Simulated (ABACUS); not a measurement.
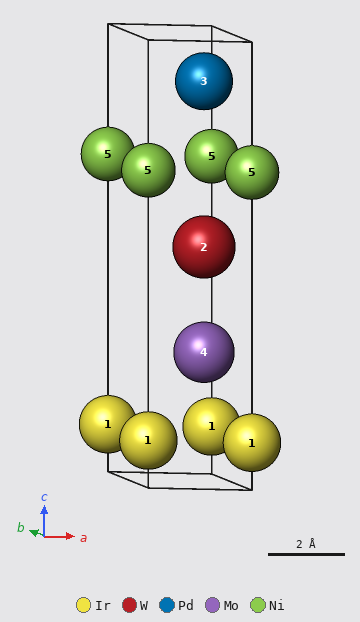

**Figure 1.** The starting structure (spheres-only view of the cell of the calculation, seen slightly off an axis; atoms are numbered from 1 in the order of the input). An atom can appear more than once, as a periodic image.

## NiMoIrPdW: geometry relaxation (part 1 of 2)

NiMoIrPdW (P3m1, 5 atoms in the cell), computed with Kohn-Sham DFT of a periodic cell, PBE, PseudoDojo NC SR 0.4.1 PBE standard (ABACUS 3.10.1).

The structure was built on a prototype by a generator; it need not be a known phase. The run did not end well. It belongs to a series of runs on one base structure; here: strain_along_c = 0.06.

### The input
```python
"""ABACUS run from a structure file: ASE reads it, the script writes STRU, KPT and INPUT."""
import re
import subprocess
from ase.io import read
from ase.units import Bohr

atoms = read("NiMoIrPdW.cif")
atoms = atoms[(-atoms.numbers).argsort(kind="stable")]  # ABACUS lists atoms element by element
pseudo = {'Ir': 'Ir.upf', 'W': 'W.upf', 'Pd': 'Pd.upf', 'Mo': 'Mo.upf', 'Ni': 'Ni.upf'}
orbital = {'Ir': 'Ir_confined-atom_7au_3s2p2d1f.orb', 'W': 'W_confined-atom_7au_3s2p2d1f.orb', 'Pd': 'Pd_confined-atom_7au_3s2p2d1f.orb', 'Mo': 'Mo_confined-atom_7au_3s2p2d1f.orb', 'Ni': 'Ni_confined-atom_7au_3s2p2d1f.orb'}
magmoms = [0.6, 0.0, 0.0, 1.0, 1.0]
kmesh = [8, 8, 2]
params = {
    'suffix': 'NiMoIrPdW',
    'calculation': 'relax',
    'basis_type': 'lcao',
    'pseudo_dir': './',
    'orbital_dir': './',
    'symmetry': 1,
    'dft_functional': 'pbe',
    'ecutwfc': 100,
    'pseudo_rcut': 7,
    'nspin': 2,
    'nbands': 52,
    'ks_solver': 'genelpa',
    'smearing_method': 'fd',
    'smearing_sigma': 0.00367493,
    'scf_thr': 1e-07,
    'scf_nmax': 100,
    'mixing_type': 'broyden',
    'mixing_beta': 0.4,
    'cal_force': 1,
    'cal_stress': 1,
    'out_mul': 1,
    'relax_nmax': 60,
    'force_thr_ev': 0.02,
    'relax_method': 'bfgs',
    'out_stru': 1,
    'relax_new': 0,
}

symbols = atoms.get_chemical_symbols()
elements = list(dict.fromkeys(symbols))
lines = ["ATOMIC_SPECIES"] + [f"{e} {atoms.get_masses()[symbols.index(e)]:.4f} {pseudo[e]}" for e in elements]
if orbital:
    lines += ["", "NUMERICAL_ORBITAL"] + [orbital[e] for e in elements]
lines += ["", "LATTICE_CONSTANT", f"{1 / Bohr:.10f}", "", "LATTICE_VECTORS"]
lines += [" ".join(f"{x:.10f}" for x in v) for v in atoms.cell]
lines += ["", "ATOMIC_POSITIONS", "Direct"]
for e in elements:
    lines += ["", e, "0.0", str(symbols.count(e))]
    for i, p in enumerate(atoms.get_scaled_positions(wrap=False)):
        if symbols[i] == e:
            mag = "" if magmoms is None else " mag " + " ".join(str(x) for x in (magmoms[i] if isinstance(magmoms[i], list) else [magmoms[i]]))
            lines.append(" ".join(f"{x:.10f}" for x in p) + " 1 1 1" + mag)
open("STRU", "w").write("\n".join(lines) + "\n")
open("KPT", "w").write("K_POINTS\n0\nGamma\n%d %d %d 0 0 0\n" % tuple(kmesh))
open("INPUT", "w").write("INPUT_PARAMETERS\n" + "".join(f"{k:<20s}{v}\n" for k, v in params.items()))

done = subprocess.run(['mpirun', '-np', '4', 'abacus'])
if done.returncode:
    raise SystemExit(done.returncode)
log = open("OUT.NiMoIrPdW/running_relax.log").read()
print("final energy (eV):", re.findall(r"FINAL_ETOT_IS (\S+)", log))
```

### File NiMoIrPdW.cif
```
data_NiMoIrPdW
_cell_length_a 2.76078000
_cell_length_b 2.76077514
_cell_length_c 12.02094060
_cell_angle_alpha 90.00000000
_cell_angle_beta 90.00000000
_cell_angle_gamma 120.00005826
_space_group_name_H-M_alt 'P1'
_space_group_name_Hall 'P 1'
_space_group_IT_number 1
loop_
_space_group_symop_operation_xyz
'x,y,z'
loop_
_atom_site_label
_atom_site_type_symbol
_atom_site_symmetry_multiplicity
_atom_site_Wyckoff_symbol
_atom_site_fract_x
_atom_site_fract_y
_atom_site_fract_z
_atom_site_occupancy
Ni1 Ni 1 a 0.0000000000 0.0000000000 0.7091700000 1
Mo1 Mo 1 a 0.6666700000 0.3333300000 0.2942500000 1
Pd1 Pd 1 a 0.6666700000 0.3333300000 0.8990100000 1
Ir1 Ir 1 a 0.0000000000 0.0000000000 0.1060400000 1
W1 W 1 a 0.6666700000 0.3333300000 0.5292100000 1
```

### File INPUT
```
INPUT_PARAMETERS
suffix              NiMoIrPdW
calculation         relax
basis_type          lcao
pseudo_dir          ./
orbital_dir         ./
symmetry            1
dft_functional      pbe
ecutwfc             100
pseudo_rcut         7
nspin               2
nbands              52
ks_solver           genelpa
smearing_method     fd
smearing_sigma      0.00367493
scf_thr             1e-07
scf_nmax            100
mixing_type         broyden
mixing_beta         0.4
cal_force           1
cal_stress          1
out_mul             1
relax_nmax          60
force_thr_ev        0.02
relax_method        bfgs
out_stru            1
relax_new           0
```

### File STRU
```
ATOMIC_SPECIES
Ir 192.2170 Ir.upf
W 183.8400 W.upf
Pd 106.4200 Pd.upf
Mo 95.9500 Mo.upf
Ni 58.6934 Ni.upf

NUMERICAL_ORBITAL
Ir_confined-atom_7au_3s2p2d1f.orb
W_confined-atom_7au_3s2p2d1f.orb
Pd_confined-atom_7au_3s2p2d1f.orb
Mo_confined-atom_7au_3s2p2d1f.orb
Ni_confined-atom_7au_3s2p2d1f.orb

LATTICE_CONSTANT
1.8897261258

LATTICE_VECTORS
2.7607800000 0.0000000000 0.0000000000
-1.3803900011 2.3909000018 0.0000000000
0.0000000000 0.0000000000 12.0209406000

ATOMIC_POSITIONS
Direct

Ir
0.0
1
0.0000000000 0.0000000000 0.1060400000 1 1 1 mag 0.6

W
0.0
1
0.6666700000 0.3333300000 0.5292100000 1 1 1 mag 0.0

Pd
0.0
1
0.6666700000 0.3333300000 0.8990100000 1 1 1 mag 0.0

Mo
0.0
1
0.6666700000 0.3333300000 0.2942500000 1 1 1 mag 1.0

Ni
0.0
1
0.0000000000 0.0000000000 0.7091700000 1 1 1 mag 1.0
```

### File KPT
```
K_POINTS
0
Gamma
8 8 2 0 0 0
```

Machine: 4 threads of AMD EPYC (Zen 3), 32 GiB of memory available, shared host.

Command:
```bash
OMP_NUM_THREADS=1 python run_abacus.py > log
```

### What the program printed
```
ABACUS v3.10.1

               Atomic-orbital Based Ab-initio Computation at UStc

 ------------------------------------------------------------------------------------

 READING GENERAL INFORMATION
                           global_out_dir = OUT.NiMoIrPdW/
                           global_in_card = INPUT
                               pseudo_dir = ./
                              orbital_dir = ./
                                    DSIZE = 4
                                    GSIZE = 1

 READING UNITCELL INFORMATION
                                    ntype = 5
                  lattice constant (Bohr) = 1.88973
              lattice constant (Angstrom) = 1

 READING ATOM TYPE 1
                               atom label = Ir
                      L=0, number of zeta = 3
                      L=1, number of zeta = 2
                      L=2, number of zeta = 2
                      L=3, number of zeta = 1
             number of atom for this type = 1
               magnetization of element 1 = 0.6

 READING ATOM TYPE 2
                               atom label = W
                      L=0, number of zeta = 3
                      L=1, number of zeta = 2
                      L=2, number of zeta = 2
                      L=3, number of zeta = 1
             number of atom for this type = 1
               magnetization of element 2 = 0

 READING ATOM TYPE 3
                               atom label = Pd
                      L=0, number of zeta = 3
                      L=1, number of zeta = 2
                      L=2, number of zeta = 2
                      L=3, number of zeta = 1
             number of atom for this type = 1
               magnetization of element 3 = 0

 READING ATOM TYPE 4
                               atom label = Mo
                      L=0, number of zeta = 3
                      L=1, number of zeta = 2
                      L=2, number of zeta = 2
                      L=3, number of zeta = 1
             number of atom for this type = 1
               magnetization of element 4 = 1

 READING ATOM TYPE 5
                               atom label = Ni
                      L=0, number of zeta = 3
                      L=1, number of zeta = 2
                      L=2, number of zeta = 2
                      L=3, number of zeta = 1
             number of atom for this type = 1
               magnetization of element 5 = 1

                        TOTAL ATOM NUMBER = 5
DIRECT COORDINATES
    atom                   x                   y                   z     mag                  vx                  vy                  vz
taud_Ir1            0.0000000000        0.0000000000        0.1060400000  0.6000        0.0000000000        0.0000000000        0.0000000000
taud_W1            0.6666700000        0.3333300000        0.5292100000  0.0000        0.0000000000        0.0000000000        0.0000000000
taud_Pd1            0.6666700000        0.3333300000        0.8990100000  0.0000        0.0000000000        0.0000000000        0.0000000000
taud_Mo1            0.6666700000        0.3333300000        0.2942500000  1.0000        0.0000000000        0.0000000000        0.0000000000
taud_Ni1            0.0000000000        0.0000000000        0.7091700000  1.0000        0.0000000000        0.0000000000        0.0000000000

                          Volume (Bohr^3) = 535.462
                             Volume (A^3) = 79.3471

 Lattice vectors: (Cartesian coordinate: in unit of a_0)
             +2.76078                  +0                  +0
             -1.38039             +2.3909                  +0
                   +0                  +0            +12.0209
 Reciprocal vectors: (Cartesian coordinate: in unit of 2 pi/a_0)
            +0.362216           +0.209126                  -0
                   -0           +0.418253                  -0
                   +0                  -0          +0.0831882
 The esolver type has been set to : ksdft_lcao

                PAO radial cut off (Bohr) = 7

 Read in pseudopotential file is Ir.upf
                     pseudopotential type = NC
          exchange-correlation functional = PBE
                 nonlocal core correction = 1
                        valence electrons = 17
                                     lmax = 3
                           number of zeta = 4
                     number of projectors = 8
                           L of projector = 0
                           L of projector = 0
                           L of projector = 1
                           L of projector = 1
                           L of projector = 2
                           L of projector = 2
                           L of projector = 3
                           L of projector = 3
                PAO radial cut off (Bohr) = 7

 Read in pseudopotential file is W.upf
                     pseudopotential type = NC
          exchange-correlation functional = PBE
                 nonlocal core correction = 1
                        valence electrons = 14
                                     lmax = 3
                           number of zeta = 4
                     number of projectors = 8
                           L of projector = 0
                           L of projector = 0
                           L of projector = 1
                           L of projector = 1
                           L of projector = 2
                           L of projector = 2
                           L of projector = 3
                           L of projector = 3
                PAO radial cut off (Bohr) = 7

 Read in pseudopotential file is Pd.upf
                     pseudopotential type = NC
          exchange-correlation functional = PBE
                 nonlocal core correction = 1
                        valence electrons = 18
                                     lmax = 2
                           number of zeta = 3
                     number of projectors = 6
                           L of projector = 0
                           L of projector = 0
                           L of projector = 1
                           L of projector = 1
                           L of projector = 2
                           L of projector = 2
                PAO radial cut off (Bohr) = 7

 Read in pseudopotential file is Mo.upf
                     pseudopotential type = NC
          exchange-correlation functional = PBE
                 nonlocal core correction = 1
                        valence electrons = 14
                                     lmax = 2
                           number of zeta = 4
                     number of projectors = 6
                           L of projector = 0
                           L of projector = 0
                           L of projector = 1
                           L of projector = 1
                           L of projector = 2
                           L of projector = 2
                PAO radial cut off (Bohr) = 7

 Read in pseudopotential file is Ni.upf
                     pseudopotential type = NC
          exchange-correlation functional = PBE
                 nonlocal core correction = 1
                        valence electrons = 18
                                     lmax = 2
                           number of zeta = 4
                     number of projectors = 6
                           L of projector = 0
                           L of projector = 0
                           L of projector = 1
                           L of projector = 1
                           L of projector = 2
                           L of projector = 2
     initial pseudo atomic orbital number = 49
 The readin total magnetization is 2.6

 SETUP THE ELECTRONS NUMBER
            electron number of element Ir = 17
      total electron number of element Ir = 17
             electron number of element W = 14
       total electron number of element W = 14
            electron number of element Pd = 18
      total electron number of element Pd = 18
            electron number of element Mo = 14
      total electron number of element Mo = 14
            electron number of element Ni = 18
      total electron number of element Ni = 18
            AUTOSET number of electrons:  = 81
                           occupied bands = 41
                                   NLOCAL = 130
                                   NBANDS = 52
                                   NBANDS = 52
                                   NLOCAL = 130

%%%%%%%%%%%%%%%%%%%%%%%%%%%%%%%%%%%%%%%%%%%%%%%%%%%%%%%%%%%%%%%%%%%%%%%%%%%%%%%%%%%%%%%%%%%%%%%%%%%%%%%%%%
 Warning: the number of valence electrons in pseudopotential > 9 for Ir: [Xe] 4f14 5d7 6s2
 Warning: the number of valence electrons in pseudopotential > 6 for W: [Xe] 4f14 5d4 6s2
 Warning: the number of valence electrons in pseudopotential > 10 for Pd: [Kr] 4d10
 Warning: the number of valence electrons in pseudopotential > 6 for Mo: [Kr] 4d5 5s1
 Warning: the number of valence electrons in pseudopotential > 10 for Ni: [Ar] 3d8 4s2
 Pseudopotentials with additional electrons can yield (more) accurate outcomes, but may be less efficient.
 If you're confident that your chosen pseudopotential is appropriate, you can safely ignore this warning.
%%%%%%%%%%%%%%%%%%%%%%%%%%%%%%%%%%%%%%%%%%%%%%%%%%%%%%%%%%%%%%%%%%%%%%%%%%%%%%%%%%%%%%%%%%%%%%%%%%%%%%%%%%

 SETUP THE PLANE WAVE BASIS
 energy cutoff for charge/potential (unit:Ry) = 400
            fft grid for charge/potential = [ 36, 36, 150 ]
                        fft grid division = [ 4, 4, 2 ]
        big fft grid for charge/potential = [ 9, 9, 75 ]
                                     nbxx = 1539
                                     nrxx = 49248

 SETUP PLANE WAVES FOR CHARGE/POTENTIAL
                    number of plane waves = 72373
                         number of sticks = 745

 PARALLEL PW FOR CHARGE/POTENTIAL
     PROC   COLUMNS(POT)             PW
        1            186          18088
        2            186          18088
        3            187          18111
        4            186          18086
 --------------- sum -------------------
        4            745          72373
                            number of |g| = 7732
                                  max |g| = 36.1685
                                  min |g| = 0.174935

----------- Double Check Mixing Parameters Begin ------------
mixing_type: broyden
mixing_beta: 0.4
mixing_gg0: 1
mixing_gg0_min: 0.1
mixing_beta_mag: 1.6
mixing_gg0_mag: 0
mixing_ndim: 8
----------- Double Check Mixing Parameters End ------------

 LATTICE VECTORS: (CARTESIAN COORDINATE: IN UNIT OF A0)
             +2.76078                  +0                  +0
             -1.38039             +2.3909                  +0
                   +0                  +0            +12.0209
                       right hand lattice = 1
                                   NORM_A = 2.76078
                                   NORM_B = 2.76078
                                   NORM_C = 12.0209
                           ALPHA (DEGREE) = 90
                           BETA  (DEGREE) = 90
                           GAMMA (DEGREE) = 120

 The lattice vectors have been changed (STRU_SIMPLE.cif)

(for optimal symmetric configuration:)
                             BRAVAIS TYPE = 11
                     BRAVAIS LATTICE NAME = 11. Orthorhombic C (base-centered)
                                    ibrav = 11
                                    IBRAV = 11
                                  BRAVAIS = BASE CENTERED ORTHORHOMBIC CELL
                       LATTICE CONSTANT A = 2.76078
                                B/A RATIO = 1.73205
                                C/A RATIO = 4.35418
Original cell was already a primitive cell.
                        ROTATION MATRICES = 8
              PURE POINT GROUP OPERATIONS = 1
                   SPACE GROUP OPERATIONS = 1
                              POINT GROUP = C_1
               POINT GROUP IN SPACE GROUP = C_1
```
